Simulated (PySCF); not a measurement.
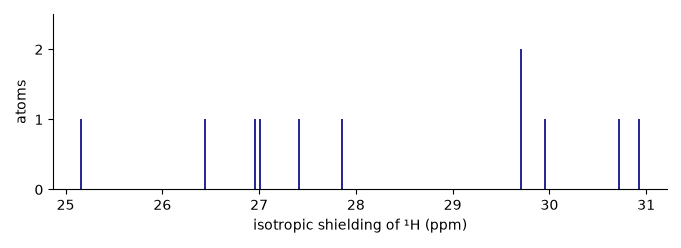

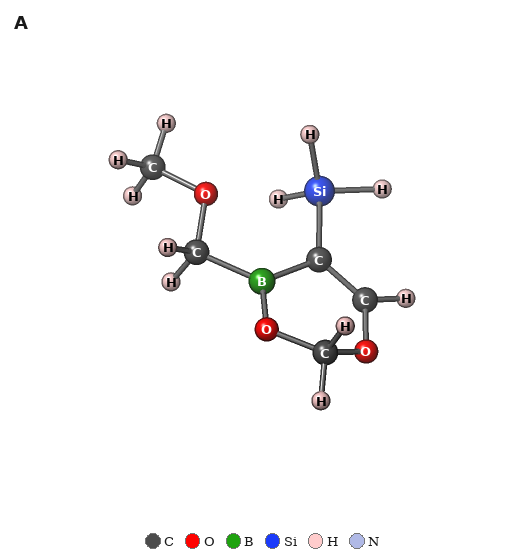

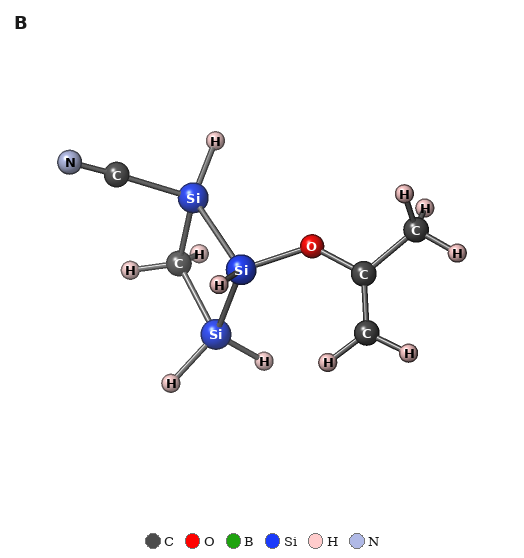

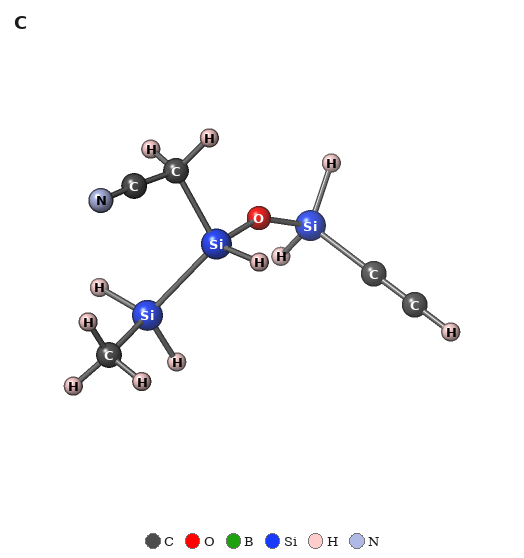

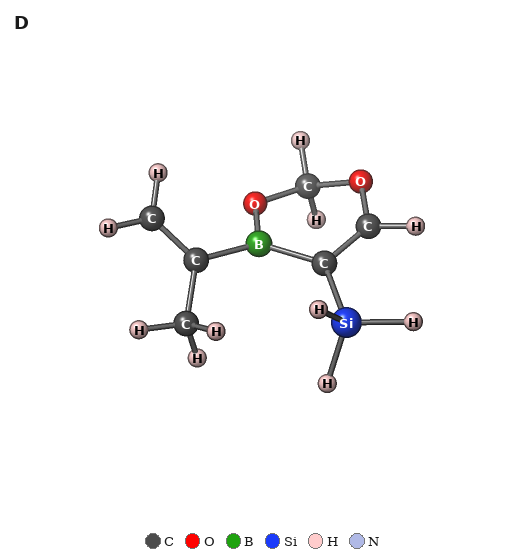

The sticks are computed shieldings of one of the molecules, for one fixed geometry (GFN2-xTB) with near-equal lines merged to their mean. Low shielding means a high chemical shift. Method: GIAO PBE0/pcSseg-1 NMR shielding, non-relativistic, gas phase (PySCF 2.14.0).

> Which molecule gives this pattern?

B, `C=C(C)O[Si@@H]1[SiH2]C[Si@H]1C#N`. Its 11 H atoms give lines at 25.16, 26.44, 26.95, 27.01, 27.41, 27.86, 29.70 (2 atoms), 29.96, 30.72, 30.93 ppm.

The geometry is semi-empirical. Around B, Si such bond lengths and angles can be off by a tenth of an ångström or more and by several degrees, and values that hang on the shape move with them.

Time and hardware: 4 timed runs behind this (PBE0/pcSseg-1 NMR shielding; inputs of 21 atoms) took 86 s to 1.9 min of wall time each, on one thread of Arm Neoverse N1. The hosts were shared with other jobs, which can slow a run.
